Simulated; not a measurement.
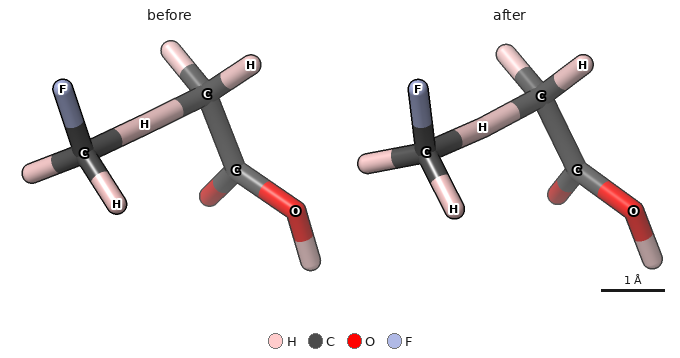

The structure of C3H6FO2 (multiplicity 2) (coarse preliminary run) before (left) and after (right) a saddle-point search, at one scale.

The picture is a stick view, seen from a free direction.

The reaction that was planned forms H1–C6 and breaks H1–C2 (atoms numbered from 1 in input order).

The calculation used UKS PBE0-D4/def2-SVP.

What changed between the two?

The search converged after 22 steps with a largest force component of 0.0041 eV/Å and a curvature of −14.46 eV/Å² along the mode that it followed. The largest move after the best rigid fit is that of the F atom, 0.25 Å. By element the largest moves are F 0.25 Å, H 0.18 Å, O 0.14 Å, C 0.09 Å. Among the contacts that change: C–H 1.397 → 1.334 Å, C–H 1.394 → 1.358 Å. Among the angles between lasting bonds that change: C–H–C 178.6° → 173.9°.

The run behind this (12 atoms in its input) took 12 min on one NVIDIA H100 GPU, with 2 threads (processor not recorded). The GPU was shared, so the time is rough. The program was a development build.
